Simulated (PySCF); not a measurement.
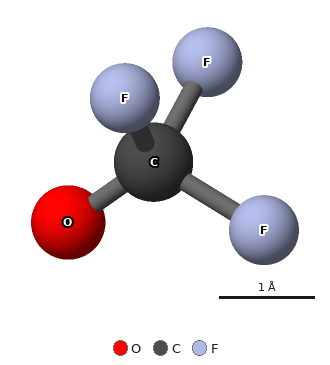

Fig. 1: The input geometry (ball-and-stick view, seen at a tilt). Bond lengths as drawn: C–F 1.42 Å and C–O 1.22 Å.

## NMR shielding calculation of CF3O (charge −1)

CF3O (trifluoromethoxide anion), charge −1, computed with GIAO PBE0/pcSseg-1 NMR shielding, non-relativistic, IEF-PCM water (PySCF 2.14.0).

The geometry comes from this level: PBE0-D3(BJ)/def2-SVP. It belongs to a series of runs on one base structure; here: solvent water.

Input
```
{"job": {"kind": "nmr", "xc": "PBE0", "basis": "pcSseg-1", "solvent": "water", "pop": false}, "charge": -1, "multiplicity": 1}
O     -0.256377    -0.656127    -1.173367
C     -0.021491    -0.075961    -0.131416
F      0.054196     1.337090    -0.183269
F     -0.943721    -0.256365     0.928252
F      1.197226    -0.386592     0.517072
```

The first line tells a small driver script what to run in PySCF; the rest is the geometry in Å.

Hardware: 1 CPU thread, shared host.

Command:
```bash
OMP_NUM_THREADS=1 python <driver script> task.json out
```

What the program printed
```
coarse grid: 5432 points
cycle   1  E = -412.3316640085  dE =  5.516e-01  |g| = 1.158e+00  |ddm| = 1.885e+00
cycle   2  E = -412.0399418280  dE =  2.917e-01  |g| = 1.784e+00  |ddm| = 1.384e+00
cycle   3  E = -412.5452669966  dE = -5.053e-01  |g| = 1.721e-01  |ddm| = 8.880e-01
cycle   4  E = -412.5492881940  dE = -4.021e-03  |g| = 5.847e-02  |ddm| = 1.114e-01
cycle   5  E = -412.5497585001  dE = -4.703e-04  |g| = 1.546e-02  |ddm| = 3.306e-02
cycle   6  E = -412.5498033968  dE = -4.490e-05  |g| = 1.714e-03  |ddm| = 9.967e-03
cycle   7  E = -412.5498038785  dE = -4.817e-07  |g| = 1.766e-04  |ddm| = 8.309e-04
final grid: 57232 points
cycle   8  E = -412.6096099494  dE = -2.899e-05  |g| = 7.976e-03  |ddm| = 1.192e-02
cycle   9  E = -412.6095989899  dE =  1.096e-05  |g| = 1.155e-02  |ddm| = 8.707e-03
cycle  10  E = -412.6096202931  dE = -2.130e-05  |g| = 6.839e-04  |ddm| = 5.318e-03
cycle  11  E = -412.6096203427  dE = -4.963e-08  |g| = 4.053e-04  |ddm| = 5.104e-04
cycle  12  E = -412.6096203675  dE = -2.478e-08  |g| = 2.030e-05  |ddm| = 2.061e-04
cycle  13  E = -412.6096203676  dE = -7.105e-11  |g| = 4.211e-06  |ddm| = 1.623e-05
```

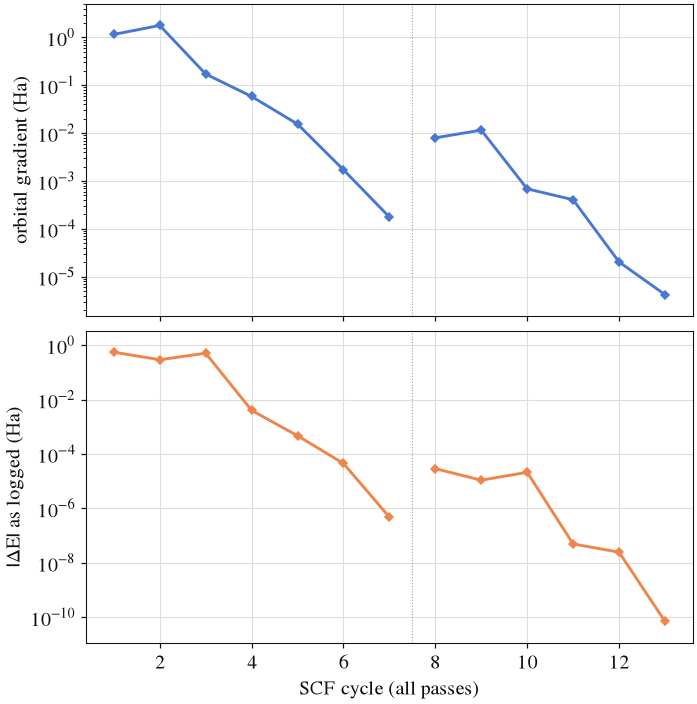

Fig. 2: Convergence of the self-consistent field: orbital gradient and size of the energy change against the SCF cycle. The dotted line marks the change from a coarse to the final integration grid. The first 7 cycles use a coarse grid, the final grid takes over at cycle 8, and the field converges after 13 cycles in all.

```
converged SCF energy = -412.6096203676

GIAO shielding tensors (ppm)
atom      isotropic    diamagn.    paramagn.     s11        s22        s33       span
  0 O      179.360     402.280    -222.920    174.316    181.633    182.129      7.813
  1 C       57.357     235.310    -177.953     15.798     15.981    140.291    124.493
  2 F      220.591     477.701    -257.110    110.875    159.702    391.196    280.321
  3 F      220.507     477.717    -257.210    110.767    159.466    391.288    280.521
  4 F      220.748     477.655    -256.907    111.248    160.104    390.892    279.644
```

Results in brief

```json
{"quantity": "outcome", "value": "converged"}
{"quantity": "total energy", "value": "−412.609620 hartree"}
{"quantity": "HOMO", "value": "−7.74 eV"}
{"quantity": "LUMO", "value": "5.64 eV"}
{"quantity": "isotropic shielding, O", "value": "179.4 ppm"}
{"quantity": "isotropic shielding, C", "value": "57.4 ppm"}
{"quantity": "isotropic shielding, F", "value": "220.5 to 220.7 ppm"}
{"quantity": "wall time", "value": "3.9 s"}
{"quantity": "peak memory", "value": "0.5 GiB"}
```

Hardware: one thread of Intel Xeon Platinum 8259CL. The machine was shared with other jobs.
